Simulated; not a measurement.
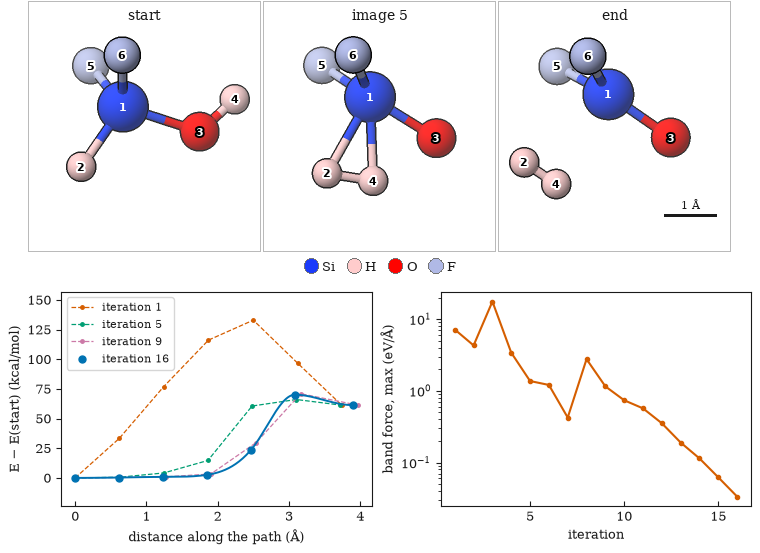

NEB run on SiH₂OF₂. Images are numbered from 0 (start) to 6 (end). The plot follows the band through its iterations. The picture is a ball-and-stick view, seen at a tilt.

Theory: RKS PBE0-D4/def2-SVP. Settings: 5 movable images; climbing image.

Question: How did the profile develop, and is the result final?

Answer: The run is converged, with reservations. The band converged in 16 iterations. The largest component of the band force went from 7.2 to 0.034 eV/Å. The climbing image converged on the top of the path. Its curvatures weren't checked. The largest force component is 0.86 eV/Å at the start and 1.05 eV/Å at the end; unless such forces sit on atoms held in place, that end is no minimum, and the barrier measured from it can be far off. The first iteration put the highest image at 133.0 kcal/mol. The energy climbs by 70.1 kcal/mol to image 5 and then falls by 8.7 kcal/mol, so the end point sits at +61.4 kcal/mol.

The run took 110 s on 2 threads of Arm Neoverse V1, on a shared host.
